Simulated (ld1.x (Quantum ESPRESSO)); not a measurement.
**Ag: generating and testing a PAW potential**

Do these settings give a usable potential? It is generated, then checked for transferability, scattering, ghosts and hardness.

Program: ld1.x (Quantum ESPRESSO) 7.5. Reference atom: PBEsol, scalar-relativistic, spherical and spin-unpolarised. All values are calculated.

### Step 1. The design

Typed settings, in words:

```
element                 : silver (Ag, Z = 47)
type                    : PAW
frozen core             : [Kr]
valence charge          : 11
reference configuration : 4d9.5 5s0 5p0 (charge +1.5)
partial waves           : 5s (bound, empty): rcut 2.15, rcutus 2.65 bohr; 5s channel at 0.35 Ry: rcut 2.15, rcutus 2.65 bohr; 5p (bound, empty): rcut 2.05, rcutus 2.65 bohr; 5p channel at 1.55 Ry: rcut 2.05, rcutus 2.65 bohr; 4d (bound): rcut 0.95, rcutus 1.25 bohr; 4d channel at 0.35 Ry: rcut 0.95, rcutus 1.25 bohr
local potential         : all-electron potential smoothed inside 1.00 bohr (lloc = -2)
core correction         : a·sin(br)/r model core inside 1.25 bohr
augmentation charge     : PSQ, radius 1.05 bohr
```

The nodes and maxima of the atom's own shells, from an earlier all-electron run, set the scale for the radii.

All-electron outer shells of the reference configuration (PBEsol, scalar-relativistic, ld1.x):

```
shell  level (eV)  outermost node (bohr)  outermost maximum (bohr)
   4s     -110.09                   0.44                      0.82
   4p      -73.59                   0.44                      0.87
   4d      -22.04                   0.43                      1.04
   5s      -15.81                   1.10                      2.28
   5p       -9.99                   1.23                      2.82
```

### Step 2. Generation

Ag.in reads:

```
 &input
   title='Ag', zed=47., rel=1, dft='PBESOL', iswitch=3,
   config='[Kr] 4d9.5 5s0 5p0',
   nld=3, rlderiv=2.90, eminld=-4.0, emaxld=5.0, deld=0.02
 /
 &inputp
   pseudotype=3, lpaw=.true., tm=.true., lloc=-2, rcloc=1.00,
   nlcc=.true., rcore=1.25,
   which_augfun='PSQ', rmatch_augfun=1.05,
   file_pseudopw='Ag.UPF', file_wfcaegen='ae.wfc', file_wfcncgen='nc.wfc', file_beta='beta', file_chi='chi', file_wfcusgen='us.wfc'
 /
6
5S  1  0   0.00   0.00  2.15  2.65  0.0
5S  1  0   0.00   0.35  2.15  2.65  0.0
5P  2  1   0.00   0.00  2.05  2.65  0.0
5P  2  1   0.00   1.55  2.05  2.65  0.0
4D  3  2   9.50   0.00  0.95  1.25  0.0
4D  3  2   0.00   0.35  0.95  1.25  0.0
 &test
   configts(1)='4d9.5 5s0 5p0'
 /
```

On the command line:

```console
ld1.x < Ag.in > Ag.out
```

What the program wrote to Ag.out (without the banner and most projector matrices):

```text
     Program LD1 v.7.5
     --------------------------- All-electron run ----------------------------

     Ag
     scalar relativistic calculation

     atomic number is 47.00
     dft =PBESOL   lsd =0 sic =0 latt =0  beta=0.20 tr2=1.0E-14
     Exchange-correlation= PBESOL
                           (   1   4  10   8   0   0   0)
     mesh =1237 r(mesh) =  99.46963 a.u. xmin = -7.00 dx = 0.01250
     1 Ry =  13.60569312 eV, c = 137.03599908

     n l     nl                  e(Ry)          e(Ha)          e(eV)
     1 0     1S 1( 2.00)     -1861.8293      -930.9147    -25331.4787
     2 0     2S 1( 2.00)      -275.0916      -137.5458     -3742.8113
     2 1     2P 1( 6.00)      -246.9085      -123.4542     -3359.3606
     3 0     3S 1( 2.00)       -51.3218       -25.6609      -698.2693
     3 1     3P 1( 6.00)       -42.0667       -21.0334      -572.3470
     4 0     4S 1( 2.00)        -8.0913        -4.0456      -110.0874
     4 1     4P 1( 6.00)        -5.4090        -2.7045       -73.5933
     3 2     3D 1(10.00)       -27.4605       -13.7302      -373.6190
     4 2     4D 1( 9.50)        -1.6200        -0.8100       -22.0407
     5 0     5S 1( 0.00)        -1.1622        -0.5811       -15.8128
     5 1     5P 1( 0.00)        -0.7343        -0.3672        -9.9908

     final scf error:  2.0E-15 reached in  29 iterations

     Etot =  -10625.749874 Ry,   -5312.874937 Ha, -144570.691983 eV

     Ekin =   11038.340390 Ry,    5519.170195 Ha,  150184.271928 eV
     Encl =  -25640.469711 Ry,  -12820.234856 Ha, -348856.362419 eV
     Eh   =    4268.635995 Ry,    2134.317997 Ha,   58077.751400 eV
     Exc  =    -292.256547 Ry,    -146.128274 Ha,   -3976.352892 eV

     normalization and overlap integrals

     s(1S/1S) =  1.000000  <r> =   0.0311  <r2> =    0.0013  r(max) =   0.0202
     s(2S/2S) =  1.000000  <r> =   0.1350  <r2> =    0.0215  r(max) =   0.1136
     s(2P/2P) =  1.000000  <r> =   0.1177  <r2> =    0.0169  r(max) =   0.0907
     s(3S/3S) =  1.000000  <r> =   0.3688  <r2> =    0.1556  r(max) =   0.3328
     s(3P/3P) =  1.000000  <r> =   0.3678  <r2> =    0.1571  r(max) =   0.3246
     s(4S/4S) =  1.000000  <r> =   0.9112  <r2> =    0.9414  r(max) =   0.8186
     s(4P/4P) =  1.000000  <r> =   0.9987  <r2> =    1.1438  r(max) =   0.8714
     s(3D/3D) =  1.000000  <r> =   0.3459  <r2> =    0.1426  r(max) =   0.2725
     s(4D/4D) =  1.000000  <r> =   1.3450  <r2> =    2.1877  r(max) =   1.0381
     s(5S/5S) =  1.000000  <r> =   2.6465  <r2> =    7.9337  r(max) =   2.2815
     s(5P/5P) =  1.000000  <r> =   3.3276  <r2> =   12.6032  r(max) =   2.8217

     ------------------------ End of All-electron run ------------------------

     --------------------- Generating PAW atomic setup --------------------

      Generating local potential from pseudized AE potential:
      Matching radius rcloc =   1.0000
      Enforcing V''(0)=0 (lloc=-2)

      Local pseudo, rcloc= 1.000 Estimated cut-off energy=    31.32 Ry

      Computing core charge for nlcc:

       r > 1.25 : true rho core
       r < 1.25 : rho core = a sin(br)/r    a=   8.52  b=   2.09

      Integrated core pseudo-charge :   6.97
      Wfc-us  5S rcutus= 2.651  Estimated cut-off energy=     6.70 Ry
      Wfc-us  5S rcutus= 2.651  Estimated cut-off energy=    10.58 Ry
      Wfc-us  5P rcutus= 2.651  Estimated cut-off energy=    10.51 Ry
      Wfc-us  5P rcutus= 2.651  Estimated cut-off energy=    16.17 Ry
      Wfc-us  4D rcutus= 1.252  Estimated cut-off energy=    72.29 Ry
      Wfc-us  4D rcutus= 1.252  Estimated cut-off energy=    78.34 Ry

     Required augmentation: PSQ   radius:    1.050000

     Q pseudized with Bessel functions
     Expected ecutrho=     362.9828 due to l1=  2   l2=  2

     Estimated PAW energy = -348.743121 Ryd

     The PAW screened D coefficients
     3.17684     2.96448     0.00000     0.00000     0.00000     0.00000
     2.96448     2.80573     0.00000     0.00000     0.00000     0.00000
     0.00000     0.00000     0.52266     0.75543     0.00000     0.00000
     0.00000     0.00000     0.75543     1.14917     0.00000     0.00000
     0.00000     0.00000     0.00000     0.00000     0.24781     0.17609
     0.00000     0.00000     0.00000     0.00000     0.17609     0.13599

     The PAW descreened D coefficients (US)
   -23.50248     1.08723     0.00000     0.00000     0.00000     0.00000
     1.08723     0.98314     0.00000     0.00000     0.00000     0.00000
     0.00000     0.00000     0.76142     0.86023     0.00000     0.00000
     0.00000     0.00000     0.86023     0.98842     0.00000     0.00000
     0.00000     0.00000     0.00000     0.00000     0.64545     0.54502
     0.00000     0.00000     0.00000     0.00000     0.54502     0.47134

     ------------------- End of pseudopotential generation -------------------

     [... the all-electron block is printed once more ...]


     Computing logarithmic derivative in   2.91136
     Computing logarithmic derivative in   2.91136
     Computing the partial wave expansion
     R is outside the sphere for l=    0 j= 0.00
     R is outside the sphere for l=    0 j= 0.00
     R is outside the sphere for l=    1 j= 0.00
     R is outside the sphere for l=    1 j= 0.00
     R is outside the sphere for l=    2 j= 0.00
     R is outside the sphere for l=    2 j= 0.00

     ---------------------- Testing the pseudopotential ----------------------

     Ag
     scalar relativistic calculation

     atomic number is 47.00   valence charge is 11.00
     dft = SLA  PW   PSX  PSC   lsd =0 sic =0 latt =0  beta=0.20 tr2=1.0E-14
     mesh =1237 r(mesh) =  99.46963 xmin = -7.00 dx = 0.01250

     n l     nl             e AE (Ry)        e PS (Ry)    De AE-PS (Ry)
     3 2     4D   1( 9.50)       -1.61996       -1.61998        0.00001
     1 0     5S   1( 0.00)       -1.16222       -1.16222        0.00000
     2 1     5P   1( 0.00)       -0.73431       -0.73431        0.00000

     eps = 8.9E-18  iter =  4

     Etot =  -10625.749874 Ry,   -5312.874937 Ha, -144570.691983 eV
     Etotps =  -348.743191 Ry,    -174.371596 Ha,   -4744.892839 eV

     Ekin =     155.058008 Ry,      77.529004 Ha,    2109.671679 eV
     Encl =    -272.661878 Ry,    -136.330939 Ha,   -3709.753838 eV
     Ehrt =      61.117199 Ry,      30.558600 Ha,     831.541856 eV
     Ecxc =    -292.256521 Ry,    -146.128260 Ha,   -3976.352535 eV
     (Ecc =      -9.304570 Ry,      -4.652285 Ha,    -126.595125 eV)

     ---------------------- End of pseudopotential test ----------------------
```

Run time: 1.4 s. Hardware: 1 thread, shared host. (Generation and the later configuration tests together.)

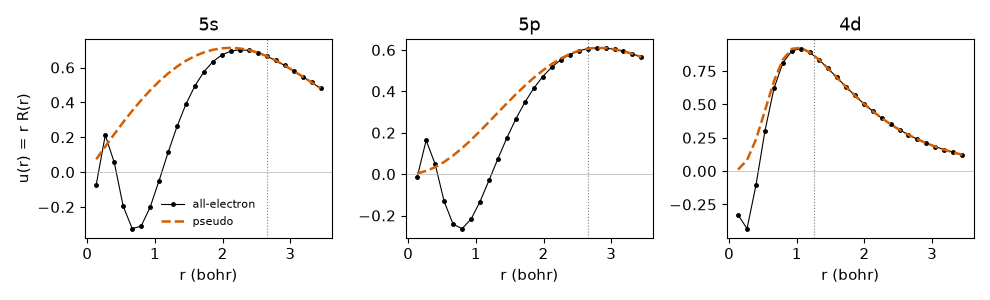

All-electron and pseudo partial waves (5s, 5p, 4d), with the matching radii dotted. The curves join 26 sampled radii, too few to resolve the innermost nodes.

### Step 3. Transferability test

Ag.test.in reads:

```
 &input
   title='Ag', zed=47., rel=1, dft='PBESOL', iswitch=2,
   config='[Kr] 4d9.5 5s0 5p0'
 /
 &test
   file_pseudo='Ag.UPF', nconf=8,
   configts(1)='4d9.5 5s0 5p0',
   configts(2)='4d10 5s1 5p0',
   configts(3)='4d10 5s0 5p0',
   configts(4)='4d9 5s0 5p0',
   configts(5)='4d8 5s0 5p0',
   configts(6)='4d9 5s1 5p1',
   configts(7)='4d10 5s0 5p1',
   configts(8)='4d10 5s0.5 5p0'
 /
```

On the command line:

```console
ld1.x < Ag.test.in > Ag.test.out
```

Ag.test.out, the pseudopotential blocks:

```text
     ---------------------- Testing the pseudopotential ----------------------

     Ag
     scalar relativistic calculation

     atomic number is 47.00   valence charge is 11.00
     dft =SLA  PW   PSX  PSC   lsd =0 sic =0 latt =0  beta=0.20 tr2=1.0E-14
     mesh =1237 r(mesh) =  99.46963 xmin = -7.00 dx = 0.01250

     n l     nl             e AE (Ry)        e PS (Ry)    De AE-PS (Ry)
     3 2     4D   1( 9.50)       -1.61996       -1.61998        0.00001
     1 0     5S   1( 0.00)       -1.16222       -1.16222        0.00000
     2 1     5P   1( 0.00)       -0.73431       -0.73431        0.00000

     eps = 1.2E-16  iter =  4

     Etot =  -10625.749874 Ry,   -5312.874937 Ha, -144570.691983 eV
     Etotps =  -348.743191 Ry,    -174.371596 Ha,   -4744.892840 eV

     Ekin =     155.058008 Ry,      77.529004 Ha,    2109.671675 eV
     Encl =    -272.661878 Ry,    -136.330939 Ha,   -3709.753834 eV
     Ehrt =      61.117199 Ry,      30.558600 Ha,     831.541855 eV
     Ecxc =    -292.256521 Ry,    -146.128260 Ha,   -3976.352535 eV
     (Ecc =      -9.304570 Ry,      -4.652285 Ha,    -126.595125 eV)

     ---------------------- End of pseudopotential test ----------------------
```

7 tests gave no usable energy difference (4d10 5s1 5p0; 4d10 5s0 5p0; 4d9 5s0 5p0; 4d8 5s0 5p0; others); the test run stopped with "negative rho".

### Step 4. Logarithmic derivatives

Taken from the files of the generation run. The phase is arctan(r·u′/u) with u = r·R, unwrapped, with energies in Ry. A pole is an energy at which the radial function vanishes at the test radius. The pseudo phase is shifted by a multiple of π to meet the all-electron one at the reference energy. Levels narrower than the energy grid can be missing from the poles. Left out: s, where the overlap operator is not positive , so their phases aren't trusted. The last column is the largest difference on the grid between −1 and +1 Ry.

| channel | radius (bohr) | reference (Ry) | poles AE | poles PS | window around the reference with phases within 0.05 rad (Ry) | largest difference near zero (rad) |
| --- | --- | --- | --- | --- | --- | --- |
| p | 2.91 | -0.73 | 1.04 | -3.88, 1.04 | -3.9 to 3.8 | 0.000 |
| d | 2.91 | -1.62 | -1.52, 3.02 | -1.52, 3.02 | the whole range | 0.000 |

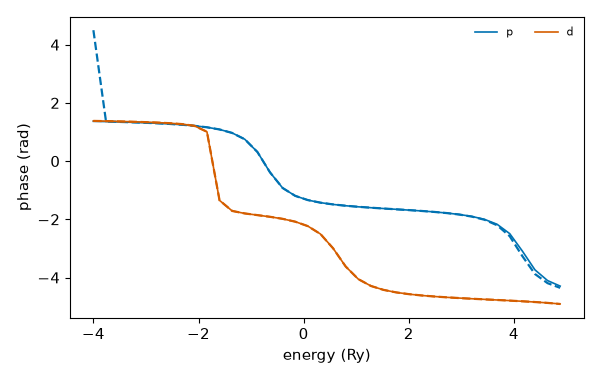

All-electron (solid) and pseudo (dashed) phases against energy.

### Step 5. Cutoff and ghost test in a Bessel basis

This step uses the generator's waves and projectors in a separate script. Basis: spherical Bessel functions vanishing at 20 bohr, q² up to the cutoff; potential fixed at the reference.

No cutoffs are read. The overlap operator is not positive in s (lowest eigenvalue -0.024), so the test is not defined there. Ghost test: ghost state, bound below the all-electron valence or empty levels of the same l: p at -53.0 eV (s not tested).

### Step 6. Results

| quantity | value |
| --- | --- |
| cutoffs | not determined |
| bound ghosts | p at -53.00 eV |
| configuration tests | no usable energy difference |
| largest phase difference near zero energy, channels read | 0.000 rad |
| lowest eigenvalue of the overlap (Bessel basis) | -0.024 (s) |
| density cutoff estimated by the generator | 363 Ry |

**Reading.** It has a bound ghost (p), a state that the atom doesn't have, and that rules the file out. The overlap operator is not positive definite in s, so a plane-wave run would break down once the basis is large enough. The test run broke off, so later configurations gave nothing; no test gave an energy difference. No cutoffs are read. Near zero energy the phases of the channels with partial waves that could be evaluated agree within 0.001 rad. The pseudo curves have a pole with no partner nearby in the atom's: p at -3.88 Ry. These are tests on the free atom; a crystal test is still owed.
